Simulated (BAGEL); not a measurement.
**C2HBCl2 (BCl2(CCH)): levels of theory compared**

Wanted: a comparison of 4 runs (HF/6-31G*, B3LYP/6-31G*, PBE0/6-31G*, RI-MP2/6-31G*) of C2HBCl2 (BCl2(CCH)). 

The calculation is run with BAGEL 1.2.2.

26 further runs of the same task are left out: 26 set aside as unsound or not needed.

### 1 The system as given

C2HBCl2 has 6 atoms, charge 0, and is taken as a singlet. SMILES: `C#CB(Cl)Cl`. The coordinates come from a GFN2-xTB relaxation.

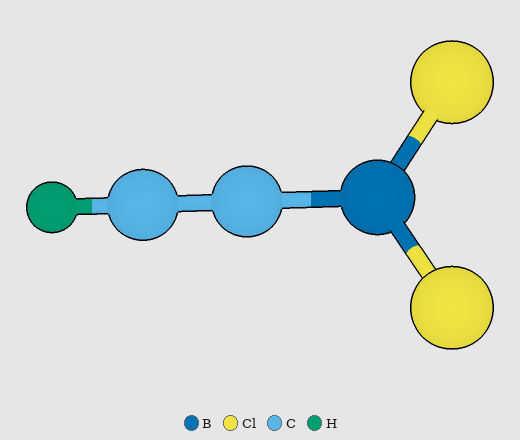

The structure, seen from a chosen angle (boron blue, chlorine yellow, carbon blue, hydrogen teal).

### 2 The energy at HF/6-31G(d) (density fitting with qzvpp-jkfit, spherical functions) (run 1)

Contents of job.json:

```json
{ "bagel": [

{
  "title": "molecule",
  "basis": "6-31gs.json",
  "df_basis": "qzvpp-jkfit",
  "angstrom": true,
  "geometry": [
    { "atom": "B", "xyz": [    0.523340,    0.903900,    0.004700 ] },
    { "atom": "Cl", "xyz": [    2.241910,    0.906120,    0.056480 ] },
    { "atom": "Cl", "xyz": [   -0.333400,    2.396080,   -0.039790 ] },
    { "atom": "C", "xyz": [   -0.233300,   -0.403220,   -0.002570 ] },
    { "atom": "C", "xyz": [   -0.833730,   -1.447470,   -0.006960 ] },
    { "atom": "H", "xyz": [   -1.364810,   -2.355420,   -0.011860 ] }
  ]
},
{
  "title": "hf"
},
{
  "title": "print",
  "file": "orbitals.molden",
  "orbitals": true
}

]}
```

The basis set 6-31G* is read from a file made from the Basis Set Exchange's data (not shown).

Command:

```
$ BAGEL_NUM_THREADS=1 BAGEL job.json > job.out
```

The log of the run:

```text
* using 1 threads per process

  ===============================================================
  ===============================================================

  *** Geometry ***

  { "atom" : "B", "xyz" : [      0.988969,      1.708123,      0.008882 ] },
  { "atom" : "Cl", "xyz" : [      4.236596,      1.712319,      0.106732 ] },
  { "atom" : "Cl", "xyz" : [     -0.630035,      4.527935,     -0.075192 ] },
  { "atom" : "C", "xyz" : [     -0.440873,     -0.761975,     -0.004857 ] },
  { "atom" : "C", "xyz" : [     -1.575521,     -2.735322,     -0.013152 ] },
  { "atom" : "H", "xyz" : [     -2.579117,     -4.451099,     -0.022412 ] },

  Number of auxiliary basis functions:      499

  Since a DF basis is specified, we compute 2- and 3-index integrals:
    o Being stored without compression. Storage requirement is 0.026 GB

  Number of basis functions:       80
  Number of electrons      :       52

    * METHOD: MOLECULE                             0.26

  *** RHF ***

  === Nuclear Repulsion ===
   211.0698193171

      * DIIS with orbital gradients will be used.

  === RHF iteration (6-31gs.json) ===
      0      -1019.91067906          0.01157869           0.08
      1      -1019.98343872          0.00422015           0.07
      2      -1019.99154115          0.00124284           0.07
      3      -1019.99249698          0.00029267           0.07
      4      -1019.99254564          0.00013044           0.07
      5      -1019.99255987          0.00006300           0.07
      6      -1019.99256587          0.00003522           0.07
      7      -1019.99256872          0.00001388           0.07
      8      -1019.99256917          0.00000447           0.07
      9      -1019.99256920          0.00000187           0.07
     10      -1019.99256920          0.00000061           0.07
     11      -1019.99256920          0.00000028           0.07
     12      -1019.99256920          0.00000008           0.07
     13      -1019.99256920          0.00000003           0.07
     14      -1019.99256920          0.00000001           0.07
    * SCF iteration converged.

    * Permanent dipole moment:
           (    0.403121,     0.701066,     0.003116) a.u.

    * METHOD: HF                                   1.26

    * METHOD: PRINT                                0.02

  ===============================================================
```

Run time: 1.7 s. Hardware: 1 thread of Arm Neoverse V1, shared host; peak memory 0.12 GiB.

### 3 A single-point energy at B3LYP/6-31G(d) (density fitting with qzvpp-jkfit, spherical functions) (run 2)

Contents of job.json:

```json
{ "bagel" : [

{
  "title" : "molecule",
  "basis" : "6-31gs.json",
  "df_basis" : "qzvpp-jkfit",
  "angstrom" : "true",
  "geometry" : [
    { "atom" : "B", "xyz" : [    0.523340,    0.903900,    0.004700 ] },
    { "atom" : "Cl", "xyz" : [    2.241910,    0.906120,    0.056480 ] },
    { "atom" : "Cl", "xyz" : [   -0.333400,    2.396080,   -0.039790 ] },
    { "atom" : "C", "xyz" : [   -0.233300,   -0.403220,   -0.002570 ] },
    { "atom" : "C", "xyz" : [   -0.833730,   -1.447470,   -0.006960 ] },
    { "atom" : "H", "xyz" : [   -1.364810,   -2.355420,   -0.011860 ] }
  ]
},
{
  "title" : "ks",
  "xc_func" : "b3lyp"
},
{
  "title" : "print",
  "file" : "orbitals.molden",
  "orbitals" : "true"
}

]}
```

The basis set 6-31G* is read from a file made from the Basis Set Exchange's data (not shown).

Command:

```
$ BAGEL_NUM_THREADS=1 BAGEL job.json > job.out
```

The log of the run:

```text
* using 1 threads per process

  ===============================================================
  ===============================================================

  *** Geometry ***

  { "atom" : "B", "xyz" : [      0.988969,      1.708123,      0.008882 ] },
  { "atom" : "Cl", "xyz" : [      4.236596,      1.712319,      0.106732 ] },
  { "atom" : "Cl", "xyz" : [     -0.630035,      4.527935,     -0.075192 ] },
  { "atom" : "C", "xyz" : [     -0.440873,     -0.761975,     -0.004857 ] },
  { "atom" : "C", "xyz" : [     -1.575521,     -2.735322,     -0.013152 ] },
  { "atom" : "H", "xyz" : [     -2.579117,     -4.451099,     -0.022412 ] },

  Number of auxiliary basis functions:      499

  Since a DF basis is specified, we compute 2- and 3-index integrals:
    o Being stored without compression. Storage requirement is 0.026 GB

  Number of basis functions:       80
  Number of electrons      :       52

    * METHOD: MOLECULE                             0.27

  *** Kohn-Sham DFT ***

    * Removing 10570 points whose weight is below 1.00e-10
    * Grid points: 78866

  === Nuclear Repulsion ===
   211.0698193171

       - DIIS with orbital gradients will be used.

  === KS iteration (b3lyp / 6-31gs.json) ===
      0       -981.95281685          0.14101253           0.31
      1       -924.93802763          0.16187092           0.29
      2       -939.96484174          0.11763920           0.31
      3       -990.95901665          0.16227426           0.30
      4      -1020.76368373          0.04327933           0.30
      5      -1013.56382954          0.09144032           0.31
      6      -1013.62840924          0.09078108           0.31
      7      -1008.98890086          0.10185129           0.30
      8      -1016.99248284          0.07522439           0.31
      9      -1021.89433233          0.01839586           0.30
     10      -1021.83744901          0.02215958           0.29
     11      -1022.03834046          0.00878772           0.30
     12      -1022.06974297          0.00151127           0.30
     13      -1022.07060188          0.00056364           0.31
     14      -1022.07083659          0.00019142           0.30
     15      -1022.07087229          0.00003479           0.32
     16      -1022.07087319          0.00000729           0.31
     17      -1022.07087321          0.00000687           0.30
     18      -1022.07087323          0.00000192           0.30
     19      -1022.07087323          0.00000077           0.29
     20      -1022.07087323          0.00000028           0.29
     21      -1022.07087323          0.00000006           0.29
     22      -1022.07087323          0.00000002           0.30
     23      -1022.07087323          0.00000001           0.30
    * SCF iteration converged.

    * Permanent dipole moment:
           (    0.347457,     0.604323,     0.002820) a.u.

    * METHOD: KS                                   7.62

    * METHOD: PRINT                                0.02

  ===============================================================
```

Run time: 8.1 s. Hardware: 1 thread of Arm Neoverse V1, shared host; peak memory 0.34 GiB.

Run 3 isn't shown in full; the table further down has it.

### 4 A single-point energy at RI-MP2/6-31G(d) (density fitting with qzvpp-jkfit, spherical functions) (run 4)

Contents of job.json:

```json
{ "bagel": [

{
  "title": "molecule",
  "basis": "6-31gs.json",
  "df_basis": "qzvpp-jkfit",
  "angstrom": true,
  "geometry": [
    { "atom": "B", "xyz": [    0.523340,    0.903900,    0.004700 ] },
    { "atom": "Cl", "xyz": [    2.241910,    0.906120,    0.056480 ] },
    { "atom": "Cl", "xyz": [   -0.333400,    2.396080,   -0.039790 ] },
    { "atom": "C", "xyz": [   -0.233300,   -0.403220,   -0.002570 ] },
    { "atom": "C", "xyz": [   -0.833730,   -1.447470,   -0.006960 ] },
    { "atom": "H", "xyz": [   -1.364810,   -2.355420,   -0.011860 ] }
  ]
},
{
  "title": "hf"
},
{
  "title": "mp2",
  "ncore": 13
}

]}
```

The basis set 6-31G* is read from a file made from the Basis Set Exchange's data (not shown).

Command:

```
$ BAGEL_NUM_THREADS=1 BAGEL job.json > job.out
```

The log of the run:

```text
* using 1 threads per process

  ===============================================================
  ===============================================================

  *** Geometry ***

  { "atom" : "B", "xyz" : [      0.988969,      1.708123,      0.008882 ] },
  { "atom" : "Cl", "xyz" : [      4.236596,      1.712319,      0.106732 ] },
  { "atom" : "Cl", "xyz" : [     -0.630035,      4.527935,     -0.075192 ] },
  { "atom" : "C", "xyz" : [     -0.440873,     -0.761975,     -0.004857 ] },
  { "atom" : "C", "xyz" : [     -1.575521,     -2.735322,     -0.013152 ] },
  { "atom" : "H", "xyz" : [     -2.579117,     -4.451099,     -0.022412 ] },

  Number of auxiliary basis functions:      499

  Since a DF basis is specified, we compute 2- and 3-index integrals:
    o Being stored without compression. Storage requirement is 0.026 GB

  Number of basis functions:       80
  Number of electrons      :       52

    * METHOD: MOLECULE                             0.27

  *** RHF ***

  === Nuclear Repulsion ===
   211.0698193171

      * DIIS with orbital gradients will be used.

  === RHF iteration (6-31gs.json) ===
      0      -1019.91067906          0.01157869           0.08
      1      -1019.98343872          0.00422015           0.07
      2      -1019.99154115          0.00124284           0.07
      3      -1019.99249698          0.00029267           0.07
      4      -1019.99254564          0.00013044           0.07
      5      -1019.99255987          0.00006300           0.07
      6      -1019.99256587          0.00003522           0.07
      7      -1019.99256872          0.00001388           0.07
      8      -1019.99256917          0.00000447           0.07
      9      -1019.99256920          0.00000187           0.07
     10      -1019.99256920          0.00000061           0.08
     11      -1019.99256920          0.00000028           0.07
     12      -1019.99256920          0.00000008           0.07
     13      -1019.99256920          0.00000003           0.07
     14      -1019.99256920          0.00000001           0.07
    * SCF iteration converged.

    * Permanent dipole moment:
           (    0.403121,     0.701066,     0.003116) a.u.

    * METHOD: HF                                   1.29

  *** RHF ***

  === Nuclear Repulsion ===
   211.0698193171

      * DIIS with orbital gradients will be used.

  === RHF iteration (6-31gs.json) ===
      0      -1019.99256920          0.00000000           0.07
    * SCF iteration converged.

    * Permanent dipole moment:
           (    0.403121,     0.701067,     0.003116) a.u.

  === DF-MP2 calculation ===

    * freezing 13 orbitals
    * 3-index integral transformation done
    * assembly done

      MP2 correlation energy:   -0.5757742029      0.03

      MP2 total energy:       -1020.5683434066

    * METHOD: MP2                                  0.19

  ===============================================================
```

Run time: 1.9 s. Hardware: 1 thread of Arm Neoverse V1, shared host; peak memory 0.12 GiB.

### 5 All runs side by side

| run | level | frozen core orbitals | energy (Eh) | dipole moment (D) | HOMO energy (eV) | LUMO energy (eV) | wall time |
| --- | --- | --- | --- | --- | --- | --- | --- |
| 1 | HF/6-31G* (density fitting with qzvpp-jkfit, spherical functions) | – | -1019.992569 | 2.06 | -11.29 | 1.60 | 1.7 s |
| 2 | B3LYP/6-31G* (density fitting with qzvpp-jkfit, spherical functions) | – | -1022.070873 | 1.77 | -8.05 | -2.19 | 8.1 s |
| 3 | PBE0/6-31G* (density fitting with qzvpp-jkfit, spherical functions) | – | -1021.609763 | 1.80 | -8.39 | -2.10 | 7.8 s |
| 4 | RI-MP2/6-31G* (density fitting with qzvpp-jkfit, spherical functions) | 13 | -1020.568343 | – | – | – | 1.9 s |

### 6 Results

| quantity | value |
| --- | --- |
| run 4: total energy | -1020.56834 Eh |
| run 4: correlation energy (13 core orbitals frozen) | -575.8 mEh |

What this shows: Over runs 1, 2, 3 the dipole moment (its size) runs from 1.77 D (B3LYP/6-31G*) to 2.06 D (HF/6-31G*). Over runs 1, 2, 3 the HOMO–LUMO gap runs from 5.86 eV (B3LYP/6-31G*) to 12.88 eV (HF/6-31G*). Exact exchange widens orbital gaps. Totals of different functionals can't be ranked against each other. All runs together took 20 s, the longest 8.1 s.
